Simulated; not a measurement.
# Single-point calculation of DyN (part 1 of 2)

- system: DyN (F-43m, 2 atoms in the cell)
- method: DFT LDA+U+J, spin-orbit coupling, plane waves, PAW, U = 2 eV, J = 0.5 eV on Dy atom 1 f

The structure was built on a prototype by a generator; it need not be a known phase. The run did not end well. It belongs to a series of runs on one base structure; here: spin-orbit coupling, direction held. Figures and captions count atoms from 1; the log counts them from 0 in places.

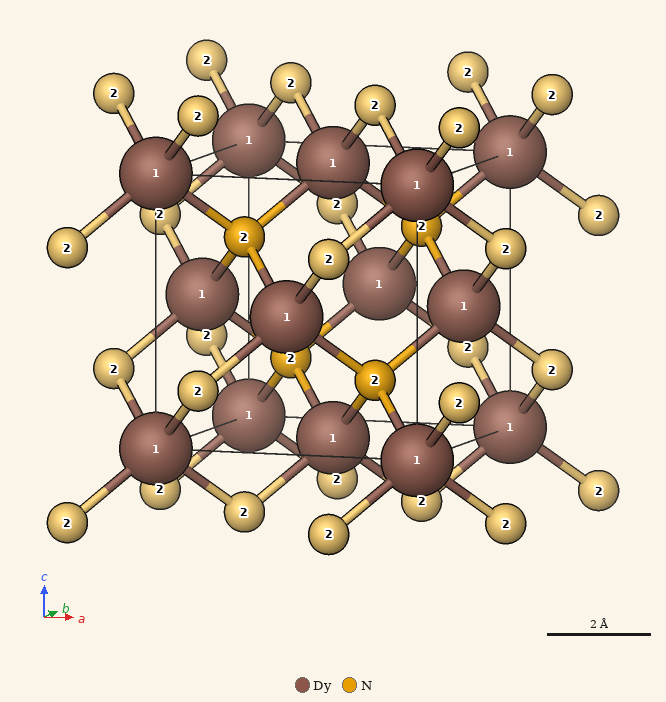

*The structure as given in the input (ball-and-stick view of the cell 4 times as large as that of the calculation, set on its symmetry axes, seen slightly off an axis; neighbours outside the cell are drawn fainter; atoms are numbered from 1 in the order of the input). An atom can appear more than once, as a periodic image.*

**Input**
```yaml
crystal:
  lattice:
    - [0.0, 2.7009243, 2.7009243]
    - [2.7009243, 0.0, 2.7009243]
    - [2.7009243, 2.7009243, 0.0]
  atoms:
    - { symbol: Dy, position: [0.0, 0.0, 0.0], spin: 5.0, spin_axis: [0.57735, 0.57735, 0.57735] }
    - { symbol: "N", position: [0.25, 0.25, 0.25] }
basis:
  ecutwfc: 420
  ecutrho_ratio: 4
kpoints:
  mp_grid: { grid: [6, 6, 6] }
hamiltonian:
  xc: lda
  hubbard:
    sites:
      - { site: 0, l: f, u: 2.0, j: 0.5, starting_ns: [{ occupation_matrix: s0 }] }
    occupation_matrices:
      s0:
        spinor_matrix:
          - [[0.76924, 0.0], [0.0, 0.0], [0.0, 0.0], [0.0, 0.0], [0.0, 0.0], [0.0, 0.0], [0.0, 0.0], [0.27424, -0.27424], [0.0, 0.0], [0.0, 0.0], [0.0, 0.0], [0.0, 0.0], [0.0, 0.0], [0.0, 0.0]]
          - [[0.0, 0.0], [0.76924, 0.0], [0.0, 0.0], [0.0, 0.0], [0.0, 0.0], [0.0, 0.0], [0.0, 0.0], [0.0, 0.0], [0.27424, -0.27424], [0.0, 0.0], [0.0, 0.0], [0.0, 0.0], [0.0, 0.0], [0.0, 0.0]]
          - [[0.0, 0.0], [0.0, 0.0], [0.84442, 0.0], [0.0, 0.0], [0.0, 0.0], [0.0, 0.0], [0.09716, 0.0], [0.0, 0.0], [0.0, 0.0], [0.17155, -0.17155], [0.0, 0.0], [0.0, 0.0], [0.0, 0.0], [-0.13273, 0.13273]]
          - [[0.0, 0.0], [0.0, 0.0], [0.0, 0.0], [0.76924, 0.0], [0.0, 0.0], [0.0, 0.0], [0.0, 0.0], [0.0, 0.0], [0.0, 0.0], [0.0, 0.0], [0.27424, -0.27424], [0.0, 0.0], [0.0, 0.0], [0.0, 0.0]]
          - [[0.0, 0.0], [0.0, 0.0], [0.0, 0.0], [0.0, 0.0], [0.97, 0.0], [0.0, 0.0], [0.0, 0.0], [0.0, 0.0], [0.0, 0.0], [0.0, 0.0], [0.0, 0.0], [0.0, 0.0], [0.0, 0.0], [0.0, 0.0]]
          - [[0.0, 0.0], [0.0, 0.0], [0.0, 0.0], [0.0, 0.0], [0.0, 0.0], [0.76924, 0.0], [0.0, 0.0], [0.0, 0.0], [0.0, 0.0], [0.0, 0.0], [0.0, 0.0], [0.0, 0.0], [0.27424, -0.27424], [0.0, 0.0]]
          - [[0.0, 0.0], [0.0, 0.0], [0.09716, 0.0], [0.0, 0.0], [0.0, 0.0], [0.0, 0.0], [0.89482, 0.0], [0.0, 0.0], [0.0, 0.0], [-0.13273, 0.13273], [0.0, 0.0], [0.0, 0.0], [0.0, 0.0], [0.10269, -0.10269]]
          - [[0.27424, 0.27424], [0.0, 0.0], [0.0, 0.0], [0.0, 0.0], [0.0, 0.0], [0.0, 0.0], [0.0, 0.0], [0.22076, 0.0], [0.0, 0.0], [0.0, 0.0], [0.0, 0.0], [0.0, 0.0], [0.0, 0.0], [0.0, 0.0]]
          - [[0.0, 0.0], [0.27424, 0.27424], [0.0, 0.0], [0.0, 0.0], [0.0, 0.0], [0.0, 0.0], [0.0, 0.0], [0.0, 0.0], [0.22076, 0.0], [0.0, 0.0], [0.0, 0.0], [0.0, 0.0], [0.0, 0.0], [0.0, 0.0]]
          - [[0.0, 0.0], [0.0, 0.0], [0.17155, 0.17155], [0.0, 0.0], [0.0, 0.0], [0.0, 0.0], [-0.13273, -0.13273], [0.0, 0.0], [0.0, 0.0], [0.50132, 0.0], [0.0, 0.0], [0.0, 0.0], [0.0, 0.0], [0.36262, 0.0]]
          - [[0.0, 0.0], [0.0, 0.0], [0.0, 0.0], [0.27424, 0.27424], [0.0, 0.0], [0.0, 0.0], [0.0, 0.0], [0.0, 0.0], [0.0, 0.0], [0.0, 0.0], [0.22076, 0.0], [0.0, 0.0], [0.0, 0.0], [0.0, 0.0]]
          - [[0.0, 0.0], [0.0, 0.0], [0.0, 0.0], [0.0, 0.0], [0.0, 0.0], [0.0, 0.0], [0.0, 0.0], [0.0, 0.0], [0.0, 0.0], [0.0, 0.0], [0.0, 0.0], [0.97, 0.0], [0.0, 0.0], [0.0, 0.0]]
          - [[0.0, 0.0], [0.0, 0.0], [0.0, 0.0], [0.0, 0.0], [0.0, 0.0], [0.27424, 0.27424], [0.0, 0.0], [0.0, 0.0], [0.0, 0.0], [0.0, 0.0], [0.0, 0.0], [0.0, 0.0], [0.22076, 0.0], [0.0, 0.0]]
          - [[0.0, 0.0], [0.0, 0.0], [-0.13273, -0.13273], [0.0, 0.0], [0.0, 0.0], [0.0, 0.0], [0.10269, 0.10269], [0.0, 0.0], [0.0, 0.0], [0.36262, 0.0], [0.0, 0.0], [0.0, 0.0], [0.0, 0.0], [0.68944, 0.0]]
    ns_hold: { iters: 8 }
scf:
  occupations: { method: gaussian, width: 0.05 }
  lower_state_search: "off"
  max_iter: 150
output:
  forces: true
  stress: true
  eigenvalues: true
  populations: true
  hubbard: { sites: [{ site: 0, l: f }] }
magnetization:
  noncollinear: true
  spin_orbit: true
  spin_locking: { lock_directions: true }
```

Run on 2 threads of Arm Neoverse V2, 112 GiB of memory available, shared host.

Command:
```bash
dft run input.yaml --threads 2 --pin off --max-ram 3072MiB --backend cpu --events-out ev --progress --plain --runs-dir out
```

**Output**
```
Warning: crystal.symmetry: narrowed to the stabiliser of the occupation matrices — unitary ops 3 → 1, anti-unitary 3 → 0; lowered by the specified shell (site 0, l: f); largest admitted image defect 4.4e-16, smallest excluded 8.1e-4 — at a rounding scale rather than a splitting's, so precision (not physics) most likely lowered the group: (i) a fixed point transcribed at too few decimals — re-emit the block at full precision (to 7 decimals or more, rounded to nearest) from a symmetrised source (a converged report's `n_mat` / `n_mat_spinor`) (of a frozen-density pass: in the run whose state it reads); (ii) an ideal-frame block (an integer orbital projector, an idealised texture) on a cell whose axes stand turned off the Cartesian frame, by the skew part of `crystal.lattice` components quoted to fewer than ~8 significant digits (a pasted vc-relax cell, a converted CIF) or by a rigid turn of the whole cell — no re-emission of the block helps: idealise the lattice (type its vectors, and each `position_ang` with them, on the ideal axes at full precision, or, with the positions in fractional coordinates, give it by lengths and angles where the standard orientation, in which the cell is then laid, is the block's frame; more digits alone cure only the first) (of a frozen-density pass: in the run whose state it reads); (iii) or the lowering is deliberate and this small, and then it is physics — the group the occupation matrices admit
Warning: output.stress: scf.convergence.dr2_threshold = 1e-7 eV (the SCF's general default) is looser than the 2e-10 eV advised for a printed stress (1e-10 eV for each atom of the cell: 2). What an SCF threshold leaves in a stress goes as its square root, and in the free energy as the threshold itself, and one threshold admits the most on a small cell: of the crystals measured, under no hybrid functional and no lock of the moments, on runs that ended without the residual-converged pass, on stresses that held no estimate of that error, the worst erred by over 100 MPa in a component at 1e-7 eV an atom and by under 5 at 1e-10. Set scf.convergence.dr2_threshold to 2e-10 eV or tighter. The threshold is an SCF's pass mark: one that does not reach it within its budget of iterations ends unconverged, or closes short of it on a stop that the run arms, and scf.convergence.dr2_threshold's page says what that costs each kind of run
Warning: output.stress: the lock of the moments that magnetization.spin_locking holds to the close lets an SCF meet its threshold on dr2 anywhere within the lock's freeze window, and the stress can move with the moments there: no threshold on dr2 bounds that. The window is the square root of the freeze energy over magnetization.spin_locking.lambda. Set magnetization.spin_locking.freeze_energy_tol to 1e-7 of magnetization.spin_locking.lambda or tighter (1e-7 eV at magnetization.spin_locking.lambda's default), and hold the SCF's own gates tight with it: the threshold on dr2 and, on a non-collinear run, whose gate on the magnetisation can be let go, scf.convergence.magnetization_residual_energy_tol, under 2e-7 eV over the cell's volume in cubic angstroms (a run under these bars is not thereby shown to hold its stress)
Dy: projections on atomic orbitals take those of the free atom [Kr 4d10] 4f10 5s2 5p6 5d0 6s2, of charge +0.00 (hamiltonian.pseudopotentials.projection_atoms); the dataset's partial waves leave at most 3.6e-4 of an orbital's norm unspanned inside its sphere
N: projections on atomic orbitals take those of the free atom [He] 2s2 2p3, of charge +0.00 (hamiltonian.pseudopotentials.projection_atoms); the dataset's partial waves leave at most 3.0e-12 of an orbital's norm unspanned inside its sphere
band count auto-derived: 36, from the close of a first SCF at 34 (N_el = 25.0; filled up to band 25; 34 by the electrons, moments and atoms)
Engine: dft, aarch64-unknown-linux-gnu
Pseudopotentials: kind: paw_fr
Pseudopotential: Dy, paw_fr, valence charge 20, recommended cutoff 420 eV (normal), Dy.paw#standard-fr
Pseudopotential: N, paw_fr, valence charge 5, recommended cutoff 420 eV (normal), N.paw#standard-fr
Functional definition: SPW92
  exchange = slater_x
  correlation = pw_c
Crystal: 2 atoms, lattice volume = 39.406 Å³
Basis set: ecut = 420 eV, 749 PW (Γ)
Bands: 34, of which v1, the nominal top of the filled ones, is band 25 counted from 1 (24 counted from 0)
Symmetry: 1 space group operations
k-points: 216
Projection manifold: j_resolved (fully-relativistic pseudo-atomic orbitals)
Non-local potential: Dy, projectors of the file, l = 0: 3, l = 1: 4, l = 2: 4, l = 3: 6
Non-local potential: N, projectors of the file, l = 0: 2, l = 1: 4, l = 2: 2
PAW form: soft (Blöchl's): semilocal exchange-correlation on the pseudo side does not see the compensation charge
PAW frozen core: Dy, regenerated for the run's functional, and the local potential with it (the file was generated under x = pbe(κ = 0.804, μ = 0.2195149727645171), c = pbe(β = 0.06672455060314922))
PAW frozen core: N, regenerated for the run's functional, and the local potential with it (the file was generated under x = pbe(κ = 0.804, μ = 0.2195149727645171), c = pbe(β = 0.06672455060314922))
PAW one-centre angular grid: Dy, 590 points (default); XC on 64 Gauss nodes
PAW one-centre angular grid: N, 110 points (default); XC on 64 Gauss nodes
Initial density: superposition of atomic densities (chi_scale 0.1, normalization cell, long waves kept (reshape's long-wave potential 0.00 eV rms))
Starting moments: Σ|m| = 5 μB on 1 of 2 sites
Initial wavefunctions: pseudopotential atomic-orbital guess
Functional: x = slater, c = lda
```

Cost: the run behind this (2 atoms in its input) was stopped at its time limit after 3.9 min of wall time on 2 threads of Arm Neoverse V2. The machine was shared, so the time is rough. The program was a development build.
